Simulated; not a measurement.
**Molecular dynamics, with input and output: BSiH7O (part 1 of 4)**

- system: BSiH7O
- method: RKS PBE0-D4/def2-SVP

It belongs to a series of runs on one base structure; here: dynamics from the highest image of the converged band. Figures and captions count atoms from 1; the log counts them from 0 in places.

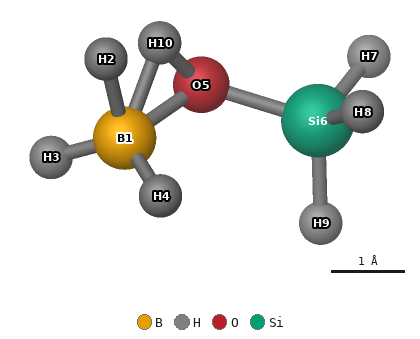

**Figure 1.** The input geometry (ball-and-stick view, seen at a tilt; atoms are numbered from 1 in the order of the input).

Input
```yaml
crystal:
  periodic: [false, false, false]
  atoms:
    - { symbol: B, position_ang: [0.011175, -0.207588, 0.086627] }
    - { symbol: H, position_ang: [0.029707, 0.042457, 1.400067] }
    - { symbol: H, position_ang: [0.924653, 0.415651, -0.396135] }
    - { symbol: H, position_ang: [-1.128289, -0.009874, -0.277442] }
    - { symbol: O, position_ang: [0.347878, -1.738328, 0.279469] }
    - { symbol: Si, position_ang: [-0.716797, -2.944179, -0.232841] }
    - { symbol: H, position_ang: [-0.080284, -4.253313, 0.076646] }
    - { symbol: H, position_ang: [-2.015467, -2.823267, 0.493446] }
    - { symbol: H, position_ang: [-0.931694, -2.787946, -1.698479] }
    - { symbol: H, position_ang: [0.204417, -0.975014, 1.245542] }
basis:
  gaussian: { orbitals: def2-SVP }
hamiltonian:
  xc: pbe0
  dispersion: d4
md:
  timestep: 0.5
  n_steps: 200
  ensemble: nve
  temperature: 300.0
  initial_velocities: maxwell_boltzmann
  seed: 3022
```

Hardware: 2 threads of Arm Neoverse V1, 24 GiB of memory available, shared host.

Command:
```bash
dft run input.yaml --threads 2 --pin off --max-ram 3072MiB --backend cpu --events-out ev --progress --plain --runs-dir out
```

Log
```
Engine: dft, aarch64-unknown-linux-gnu
Functional definition: PBE0
  parameter a = 0.25
  parameter kappa = 0.804
  parameter beta = 0.06672455060314922
  exchange = (1 - a)*pbe_x(kappa = kappa, mu = beta*pi^2/3) + a*exact_x
  correlation = pbe_c(beta = beta)
861 factors; integrals over basis functions are off by at most 4.2e-4 eV
mean field evaluation 1: about -10699.9891 eV, gradient 3.7e1 eV
mean field evaluation 2: about -10696.0790 eV, gradient 6.0e1 eV
mean field evaluation 4: about -10702.7768 eV, gradient 1.5e0 eV
mean field evaluation 8: about -10702.8007 eV, gradient 8.8e-3 eV
mean field -10702.80073671 eV, -393.3206724552 hartree, gradient 3.4e-5 eV, S^2 0.000000; 0 other end points of the search recorded, 0 dependent functions left out
the calculation of the forces begins
reference -10702.80076385 eV, -393.3206734525 hartree; 17, 17 occupied and 64, 64 virtual orbitals, 861 factors
md step     0: t =     0.00 fs  T =   300.0 K  F+E_penalty+E_count = -10702.92653775 eV  E_kin = 0.310224 eV  conserved = -10702.61631375 eV  (22 SCF iters)
these checks for a lower state are left out or cut short: starts, cluster_reference, orbital_swaps, neighbouring_geometries, increment
861 factors; integrals over basis functions are off by at most 4.3e-4 eV
mean field evaluation 16: about -10702.7958 eV, gradient 1.3e-1 eV
mean field -10702.79589006 eV, -393.3204943441 hartree, gradient 6.2e-6 eV, S^2 0.000000; 0 other end points of the search recorded, 0 dependent functions left out
the calculation of the forces begins
reference -10702.79591717 eV, -393.3204953404 hartree; 17, 17 occupied and 64, 64 virtual orbitals, 861 factors
md step     1: t =     0.50 fs  T =   295.2 K  F+E_penalty+E_count = -10702.92157625 eV  E_kin = 0.305261 eV  conserved = -10702.61631565 eV  (28 SCF iters, 3 dispersion substeps)
[... from here on the SCF iterations and repeated set-up lines of each step are left out, up to the last step ...]
md step     2: t =     1.00 fs  T =   281.4 K  F+E_penalty+E_count = -10702.90718728 eV  E_kin = 0.290966 eV  conserved = -10702.61622120 eV  (28 SCF iters, 3 dispersion substeps)
md step     3: t =     1.50 fs  T =   260.2 K  F+E_penalty+E_count = -10702.88504916 eV  E_kin = 0.269016 eV  conserved = -10702.61603324 eV  (28 SCF iters, 3 dispersion substeps)
md step     4: t =     2.00 fs  T =   234.5 K  F+E_penalty+E_count = -10702.85828767 eV  E_kin = 0.242510 eV  conserved = -10702.61577785 eV  (28 SCF iters, 3 dispersion substeps)
md step     5: t =     2.50 fs  T =   208.4 K  F+E_penalty+E_count = -10702.83104549 eV  E_kin = 0.215543 eV  conserved = -10702.61550267 eV  (28 SCF iters, 3 dispersion substeps)
md step     6: t =     3.00 fs  T =   186.1 K  F+E_penalty+E_count = -10702.80771432 eV  E_kin = 0.192444 eV  conserved = -10702.61527026 eV  (28 SCF iters, 3 dispersion substeps)
md step     7: t =     3.50 fs  T =   171.0 K  F+E_penalty+E_count = -10702.79197265 eV  E_kin = 0.176835 eV  conserved = -10702.61513722 eV  (28 SCF iters, 3 dispersion substeps)
md step     8: t =     4.00 fs  T =   165.2 K  F+E_penalty+E_count = -10702.78592270 eV  E_kin = 0.170790 eV  conserved = -10702.61513296 eV  (28 SCF iters, 3 dispersion substeps)
md step     9: t =     4.50 fs  T =   168.6 K  F+E_penalty+E_count = -10702.78964308 eV  E_kin = 0.174395 eV  conserved = -10702.61524819 eV  (28 SCF iters, 3 dispersion substeps)
md step    10: t =     5.00 fs  T =   179.8 K  F+E_penalty+E_count = -10702.80134208 eV  E_kin = 0.185906 eV  conserved = -10702.61543594 eV  (29 SCF iters, 3 dispersion substeps)
md step    11: t =     5.50 fs  T =   195.8 K  F+E_penalty+E_count = -10702.81807062 eV  E_kin = 0.202440 eV  conserved = -10702.61563017 eV  (27 SCF iters, 3 dispersion substeps)
md step    12: t =     6.00 fs  T =   213.7 K  F+E_penalty+E_count = -10702.83672878 eV  E_kin = 0.220959 eV  conserved = -10702.61576949 eV  (27 SCF iters, 3 dispersion substeps)
md step    13: t =     6.50 fs  T =   231.3 K  F+E_penalty+E_count = -10702.85502098 eV  E_kin = 0.239208 eV  conserved = -10702.61581295 eV  (27 SCF iters, 3 dispersion substeps)
md step    14: t =     7.00 fs  T =   247.9 K  F+E_penalty+E_count = -10702.87210244 eV  E_kin = 0.256353 eV  conserved = -10702.61574909 eV  (27 SCF iters, 3 dispersion substeps)
md step    15: t =     7.50 fs  T =   264.2 K  F+E_penalty+E_count = -10702.88879835 eV  E_kin = 0.273208 eV  conserved = -10702.61559044 eV  (27 SCF iters, 3 dispersion substeps)
md step    16: t =     8.00 fs  T =   282.4 K  F+E_penalty+E_count = -10702.90743162 eV  E_kin = 0.292062 eV  conserved = -10702.61536941 eV  (25 SCF iters, 3 dispersion substeps)
md step    17: t =     8.50 fs  T =   305.8 K  F+E_penalty+E_count = -10702.93132750 eV  E_kin = 0.316194 eV  conserved = -10702.61513348 eV  (26 SCF iters, 3 dispersion substeps)
md step    18: t =     9.00 fs  T =   337.6 K  F+E_penalty+E_count = -10702.96404921 eV  E_kin = 0.349105 eV  conserved = -10702.61494456 eV  (27 SCF iters, 3 dispersion substeps)
md step    19: t =     9.50 fs  T =   380.6 K  F+E_penalty+E_count = -10703.00842041 eV  E_kin = 0.393542 eV  conserved = -10702.61487811 eV  (27 SCF iters, 3 dispersion substeps)
md step    20: t =    10.00 fs  T =   435.7 K  F+E_penalty+E_count = -10703.06555469 eV  E_kin = 0.450536 eV  conserved = -10702.61501907 eV  (27 SCF iters, 3 dispersion substeps)
md step    21: t =    10.50 fs  T =   501.3 K  F+E_penalty+E_count = -10703.13387622 eV  E_kin = 0.518403 eV  conserved = -10702.61547286 eV  (27 SCF iters, 3 dispersion substeps)
md step    22: t =    11.00 fs  T =   571.2 K  F+E_penalty+E_count = -10703.20700232 eV  E_kin = 0.590703 eV  conserved = -10702.61629929 eV  (27 SCF iters, 3 dispersion substeps)
md step    23: t =    11.50 fs  T =   634.6 K  F+E_penalty+E_count = -10703.27356274 eV  E_kin = 0.656233 eV  conserved = -10702.61732965 eV  (27 SCF iters, 3 dispersion substeps)
md step    24: t =    12.00 fs  T =   679.8 K  F+E_penalty+E_count = -10703.32090861 eV  E_kin = 0.702935 eV  conserved = -10702.61797399 eV  (27 SCF iters, 3 dispersion substeps)
md step    25: t =    12.50 fs  T =   702.4 K  F+E_penalty+E_count = -10703.34366467 eV  E_kin = 0.726305 eV  conserved = -10702.61735923 eV  (28 SCF iters, 3 dispersion substeps)
md step    26: t =    13.00 fs  T =   715.7 K  F+E_penalty+E_count = -10703.35542279 eV  E_kin = 0.740043 eV  conserved = -10702.61537944 eV  (28 SCF iters, 3 dispersion substeps)
md step    27: t =    13.50 fs  T =   748.4 K  F+E_penalty+E_count = -10703.38770679 eV  E_kin = 0.773893 eV  conserved = -10702.61381363 eV  (28 SCF iters, 3 dispersion substeps)
md step    28: t =    14.00 fs  T =   820.8 K  F+E_penalty+E_count = -10703.46340587 eV  E_kin = 0.848728 eV  conserved = -10702.61467772 eV  (28 SCF iters, 3 dispersion substeps)
md step    29: t =    14.50 fs  T =   921.0 K  F+E_penalty+E_count = -10703.56951529 eV  E_kin = 0.952365 eV  conserved = -10702.61715025 eV  (28 SCF iters, 3 dispersion substeps)
md step    30: t =    15.00 fs  T =  1015.3 K  F+E_penalty+E_count = -10703.66867260 eV  E_kin = 1.049890 eV  conserved = -10702.61878222 eV  (28 SCF iters, 3 dispersion substeps)
md step    31: t =    15.50 fs  T =  1078.6 K  F+E_penalty+E_count = -10703.73399444 eV  E_kin = 1.115345 eV  conserved = -10702.61864963 eV  (28 SCF iters, 3 dispersion substeps)
md step    32: t =    16.00 fs  T =  1109.5 K  F+E_penalty+E_count = -10703.76481123 eV  E_kin = 1.147360 eV  conserved = -10702.61745115 eV  (28 SCF iters, 3 dispersion substeps)
md step    33: t =    16.50 fs  T =  1123.7 K  F+E_penalty+E_count = -10703.77823655 eV  E_kin = 1.162039 eV  conserved = -10702.61619765 eV  (29 SCF iters, 3 dispersion substeps)
md step    34: t =    17.00 fs  T =  1138.8 K  F+E_penalty+E_count = -10703.79293253 eV  E_kin = 1.177573 eV  conserved = -10702.61536003 eV  (28 SCF iters, 3 dispersion substeps)
md step    35: t =    17.50 fs  T =  1165.8 K  F+E_penalty+E_count = -10703.82042392 eV  E_kin = 1.205489 eV  conserved = -10702.61493462 eV  (24 SCF iters, 3 dispersion substeps)
md step    36: t =    18.00 fs  T =  1210.5 K  F+E_penalty+E_count = -10703.86676552 eV  E_kin = 1.251734 eV  conserved = -10702.61503135 eV  (28 SCF iters, 3 dispersion substeps)
md step    37: t =    18.50 fs  T =  1271.8 K  F+E_penalty+E_count = -10703.93082587 eV  E_kin = 1.315185 eV  conserved = -10702.61564136 eV  (28 SCF iters, 3 dispersion substeps)
md step    38: t =    19.00 fs  T =  1342.0 K  F+E_penalty+E_count = -10704.00451861 eV  E_kin = 1.387712 eV  conserved = -10702.61680669 eV  (28 SCF iters, 3 dispersion substeps)
md step    39: t =    19.50 fs  T =  1404.5 K  F+E_penalty+E_count = -10704.07081174 eV  E_kin = 1.452389 eV  conserved = -10702.61842318 eV  (28 SCF iters, 3 dispersion substeps)
md step    40: t =    20.00 fs  T =  1437.0 K  F+E_penalty+E_count = -10704.10549851 eV  E_kin = 1.485935 eV  conserved = -10702.61956392 eV  (28 SCF iters, 3 dispersion substeps)
md step    41: t =    20.50 fs  T =  1426.3 K  F+E_penalty+E_count = -10704.09377311 eV  E_kin = 1.474899 eV  conserved = -10702.61887404 eV  (28 SCF iters, 3 dispersion substeps)
md step    42: t =    21.00 fs  T =  1386.3 K  F+E_penalty+E_count = -10704.04961403 eV  E_kin = 1.433552 eV  conserved = -10702.61606187 eV  (28 SCF iters, 3 dispersion substeps)
md step    43: t =    21.50 fs  T =  1356.3 K  F+E_penalty+E_count = -10704.01624070 eV  E_kin = 1.402510 eV  conserved = -10702.61373061 eV  (28 SCF iters, 3 dispersion substeps)
md step    44: t =    22.00 fs  T =  1366.0 K  F+E_penalty+E_count = -10704.02734304 eV  E_kin = 1.412524 eV  conserved = -10702.61481921 eV  (28 SCF iters, 3 dispersion substeps)
md step    45: t =    22.50 fs  T =  1401.9 K  F+E_penalty+E_count = -10704.06749070 eV  E_kin = 1.449636 eV  conserved = -10702.61785463 eV  (28 SCF iters, 3 dispersion substeps)
md step    46: t =    23.00 fs  T =  1423.8 K  F+E_penalty+E_count = -10704.09179006 eV  E_kin = 1.472349 eV  conserved = -10702.61944109 eV  (29 SCF iters, 3 dispersion substeps)
md step    47: t =    23.50 fs  T =  1407.0 K  F+E_penalty+E_count = -10704.07378204 eV  E_kin = 1.454984 eV  conserved = -10702.61879776 eV  (28 SCF iters, 3 dispersion substeps)
md step    48: t =    24.00 fs  T =  1356.9 K  F+E_penalty+E_count = -10704.02028452 eV  E_kin = 1.403165 eV  conserved = -10702.61711990 eV  (28 SCF iters, 3 dispersion substeps)
md step    49: t =    24.50 fs  T =  1296.2 K  F+E_penalty+E_count = -10703.95596737 eV  E_kin = 1.340379 eV  conserved = -10702.61558847 eV  (28 SCF iters, 3 dispersion substeps)
md step    50: t =    25.00 fs  T =  1247.0 K  F+E_penalty+E_count = -10703.90412235 eV  E_kin = 1.289470 eV  conserved = -10702.61465265 eV  (28 SCF iters, 3 dispersion substeps)
md step    51: t =    25.50 fs  T =  1222.6 K  F+E_penalty+E_count = -10703.87850181 eV  E_kin = 1.264222 eV  conserved = -10702.61428026 eV  (22 SCF iters, 3 dispersion substeps)
md step    52: t =    26.00 fs  T =  1228.3 K  F+E_penalty+E_count = -10703.88463074 eV  E_kin = 1.270113 eV  conserved = -10702.61451726 eV  (21 SCF iters, 3 dispersion substeps)
md step    53: t =    26.50 fs  T =  1260.9 K  F+E_penalty+E_count = -10703.91926674 eV  E_kin = 1.303922 eV  conserved = -10702.61534448 eV  (23 SCF iters, 3 dispersion substeps)
md step    54: t =    27.00 fs  T =  1308.9 K  F+E_penalty+E_count = -10703.97033465 eV  E_kin = 1.353537 eV  conserved = -10702.61679772 eV  (27 SCF iters, 3 dispersion substeps)
md step    55: t =    27.50 fs  T =  1351.2 K  F+E_penalty+E_count = -10704.01569304 eV  E_kin = 1.397275 eV  conserved = -10702.61841831 eV  (27 SCF iters, 3 dispersion substeps)
md step    56: t =    28.00 fs  T =  1366.0 K  F+E_penalty+E_count = -10704.03154980 eV  E_kin = 1.412518 eV  conserved = -10702.61903156 eV  (26 SCF iters, 3 dispersion substeps)
md step    57: t =    28.50 fs  T =  1348.1 K  F+E_penalty+E_count = -10704.01148653 eV  E_kin = 1.394030 eV  conserved = -10702.61745694 eV  (26 SCF iters, 3 dispersion substeps)
md step    58: t =    29.00 fs  T =  1322.1 K  F+E_penalty+E_count = -10703.98163913 eV  E_kin = 1.367156 eV  conserved = -10702.61448303 eV  (26 SCF iters, 3 dispersion substeps)
md step    59: t =    29.50 fs  T =  1327.1 K  F+E_penalty+E_count = -10703.98582238 eV  E_kin = 1.372347 eV  conserved = -10702.61347490 eV  (27 SCF iters, 3 dispersion substeps)
md step    60: t =    30.00 fs  T =  1375.4 K  F+E_penalty+E_count = -10704.03816394 eV  E_kin = 1.422297 eV  conserved = -10702.61586648 eV  (27 SCF iters, 3 dispersion substeps)
md step    61: t =    30.50 fs  T =  1436.4 K  F+E_penalty+E_count = -10704.10406224 eV  E_kin = 1.485336 eV  conserved = -10702.61872648 eV  (27 SCF iters, 3 dispersion substeps)
md step    62: t =    31.00 fs  T =  1470.2 K  F+E_penalty+E_count = -10704.13972901 eV  E_kin = 1.520266 eV  conserved = -10702.61946350 eV  (27 SCF iters, 3 dispersion substeps)
md step    63: t =    31.50 fs  T =  1462.5 K  F+E_penalty+E_count = -10704.13072716 eV  E_kin = 1.512378 eV  conserved = -10702.61834879 eV  (27 SCF iters, 3 dispersion substeps)
md step    64: t =    32.00 fs  T =  1426.2 K  F+E_penalty+E_count = -10704.09153009 eV  E_kin = 1.474822 eV  conserved = -10702.61670799 eV  (27 SCF iters, 3 dispersion substeps)
md step    65: t =    32.50 fs  T =  1384.0 K  F+E_penalty+E_count = -10704.04655725 eV  E_kin = 1.431119 eV  conserved = -10702.61543822 eV  (28 SCF iters, 3 dispersion substeps)
md step    66: t =    33.00 fs  T =  1354.1 K  F+E_penalty+E_count = -10704.01499104 eV  E_kin = 1.400253 eV  conserved = -10702.61473817 eV  (28 SCF iters, 3 dispersion substeps)
md step    67: t =    33.50 fs  T =  1346.7 K  F+E_penalty+E_count = -10704.00725407 eV  E_kin = 1.392622 eV  conserved = -10702.61463250 eV  (30 SCF iters, 3 dispersion substeps)
md step    68: t =    34.00 fs  T =  1363.4 K  F+E_penalty+E_count = -10704.02502664 eV  E_kin = 1.409888 eV  conserved = -10702.61513862 eV  (29 SCF iters, 3 dispersion substeps)
md step    69: t =    34.50 fs  T =  1397.0 K  F+E_penalty+E_count = -10704.06083964 eV  E_kin = 1.444589 eV  conserved = -10702.61625107 eV  (28 SCF iters, 3 dispersion substeps)
md step    70: t =    35.00 fs  T =  1431.2 K  F+E_penalty+E_count = -10704.09778119 eV  E_kin = 1.479967 eV  conserved = -10702.61781387 eV  (23 SCF iters, 3 dispersion substeps)
md step    71: t =    35.50 fs  T =  1444.1 K  F+E_penalty+E_count = -10704.11229216 eV  E_kin = 1.493272 eV  conserved = -10702.61901997 eV  (28 SCF iters, 3 dispersion substeps)
md step    72: t =    36.00 fs  T =  1421.2 K  F+E_penalty+E_count = -10704.08818572 eV  E_kin = 1.469635 eV  conserved = -10702.61855075 eV  (29 SCF iters, 3 dispersion substeps)
md step    73: t =    36.50 fs  T =  1373.2 K  F+E_penalty+E_count = -10704.03585305 eV  E_kin = 1.419961 eV  conserved = -10702.61589208 eV  (27 SCF iters, 3 dispersion substeps)
md step    74: t =    37.00 fs  T =  1337.4 K  F+E_penalty+E_count = -10703.99632219 eV  E_kin = 1.382995 eV  conserved = -10702.61332677 eV  (27 SCF iters, 3 dispersion substeps)
md step    75: t =    37.50 fs  T =  1346.7 K  F+E_penalty+E_count = -10704.00659591 eV  E_kin = 1.392556 eV  conserved = -10702.61403985 eV  (23 SCF iters, 3 dispersion substeps)
md step    76: t =    38.00 fs  T =  1391.9 K  F+E_penalty+E_count = -10704.05647036 eV  E_kin = 1.439361 eV  conserved = -10702.61710917 eV  (27 SCF iters, 3 dispersion substeps)
md step    77: t =    38.50 fs  T =  1432.9 K  F+E_penalty+E_count = -10704.10078333 eV  E_kin = 1.481715 eV  conserved = -10702.61906787 eV  (27 SCF iters, 3 dispersion substeps)
md step    78: t =    39.00 fs  T =  1439.9 K  F+E_penalty+E_count = -10704.10769607 eV  E_kin = 1.488927 eV  conserved = -10702.61876894 eV  (27 SCF iters, 3 dispersion substeps)
md step    79: t =    39.50 fs  T =  1413.0 K  F+E_penalty+E_count = -10704.07844042 eV  E_kin = 1.461164 eV  conserved = -10702.61727683 eV  (27 SCF iters, 3 dispersion substeps)
md step    80: t =    40.00 fs  T =  1371.7 K  F+E_penalty+E_count = -10704.03419374 eV  E_kin = 1.418411 eV  conserved = -10702.61578315 eV  (27 SCF iters, 3 dispersion substeps)
md step    81: t =    40.50 fs  T =  1337.2 K  F+E_penalty+E_count = -10703.99763013 eV  E_kin = 1.382798 eV  conserved = -10702.61483205 eV  (27 SCF iters, 3 dispersion substeps)
md step    82: t =    41.00 fs  T =  1323.7 K  F+E_penalty+E_count = -10703.98330994 eV  E_kin = 1.368804 eV  conserved = -10702.61450619 eV  (28 SCF iters, 3 dispersion substeps)
md step    83: t =    41.50 fs  T =  1335.9 K  F+E_penalty+E_count = -10703.99627127 eV  E_kin = 1.381445 eV  conserved = -10702.61482628 eV  (27 SCF iters, 3 dispersion substeps)
md step    84: t =    42.00 fs  T =  1369.2 K  F+E_penalty+E_count = -10704.03163219 eV  E_kin = 1.415855 eV  conserved = -10702.61577702 eV  (27 SCF iters, 3 dispersion substeps)
md step    85: t =    42.50 fs  T =  1409.5 K  F+E_penalty+E_count = -10704.07478850 eV  E_kin = 1.457505 eV  conserved = -10702.61728303 eV  (27 SCF iters, 3 dispersion substeps)
md step    86: t =    43.00 fs  T =  1435.0 K  F+E_penalty+E_count = -10704.10276587 eV  E_kin = 1.483936 eV  conserved = -10702.61882960 eV  (27 SCF iters, 3 dispersion substeps)
md step    87: t =    43.50 fs  T =  1425.6 K  F+E_penalty+E_count = -10704.09343413 eV  E_kin = 1.474182 eV  conserved = -10702.61925219 eV  (27 SCF iters, 3 dispersion substeps)
md step    88: t =    44.00 fs  T =  1379.2 K  F+E_penalty+E_count = -10704.04366326 eV  E_kin = 1.426242 eV  conserved = -10702.61742158 eV  (23 SCF iters, 3 dispersion substeps)
md step    89: t =    44.50 fs  T =  1324.1 K  F+E_penalty+E_count = -10703.98356855 eV  E_kin = 1.369267 eV  conserved = -10702.61430164 eV  (27 SCF iters, 3 dispersion substeps)
md step    90: t =    45.00 fs  T =  1301.5 K  F+E_penalty+E_count = -10703.95924358 eV  E_kin = 1.345901 eV  conserved = -10702.61334284 eV  (27 SCF iters, 3 dispersion substeps)
md step    91: t =    45.50 fs  T =  1323.6 K  F+E_penalty+E_count = -10703.98443632 eV  E_kin = 1.368676 eV  conserved = -10702.61576007 eV  (27 SCF iters, 3 dispersion substeps)
md step    92: t =    46.00 fs  T =  1359.6 K  F+E_penalty+E_count = -10704.02440085 eV  E_kin = 1.405923 eV  conserved = -10702.61847741 eV  (27 SCF iters, 3 dispersion substeps)
md step    93: t =    46.50 fs  T =  1371.7 K  F+E_penalty+E_count = -10704.03745744 eV  E_kin = 1.418425 eV  conserved = -10702.61903258 eV  (27 SCF iters, 3 dispersion substeps)
md step    94: t =    47.00 fs  T =  1348.2 K  F+E_penalty+E_count = -10704.01191870 eV  E_kin = 1.394098 eV  conserved = -10702.61782051 eV  (26 SCF iters, 3 dispersion substeps)
md step    95: t =    47.50 fs  T =  1303.2 K  F+E_penalty+E_count = -10703.96376269 eV  E_kin = 1.347597 eV  conserved = -10702.61616529 eV  (27 SCF iters, 3 dispersion substeps)
md step    96: t =    48.00 fs  T =  1259.9 K  F+E_penalty+E_count = -10703.91769671 eV  E_kin = 1.302790 eV  conserved = -10702.61490635 eV  (27 SCF iters, 3 dispersion substeps)
md step    97: t =    48.50 fs  T =  1236.7 K  F+E_penalty+E_count = -10703.89316610 eV  E_kin = 1.278879 eV  conserved = -10702.61428726 eV  (23 SCF iters, 3 dispersion substeps)
md step    98: t =    49.00 fs  T =  1243.1 K  F+E_penalty+E_count = -10703.89981576 eV  E_kin = 1.285474 eV  conserved = -10702.61434164 eV  (22 SCF iters, 3 dispersion substeps)
md step    99: t =    49.50 fs  T =  1278.2 K  F+E_penalty+E_count = -10703.93682563 eV  E_kin = 1.321757 eV  conserved = -10702.61506858 eV  (23 SCF iters, 3 dispersion substeps)
md step   100: t =    50.00 fs  T =  1331.1 K  F+E_penalty+E_count = -10703.99290013 eV  E_kin = 1.376472 eV  conserved = -10702.61642808 eV  (27 SCF iters, 3 dispersion substeps)
```

Time and hardware: the PBE0-D4/def2-SVP dynamics run behind this (10 atoms in its input) took 4.2 min of wall time on 2 threads of Arm Neoverse V1. The machine was shared, so the time is rough. The program was a development build.
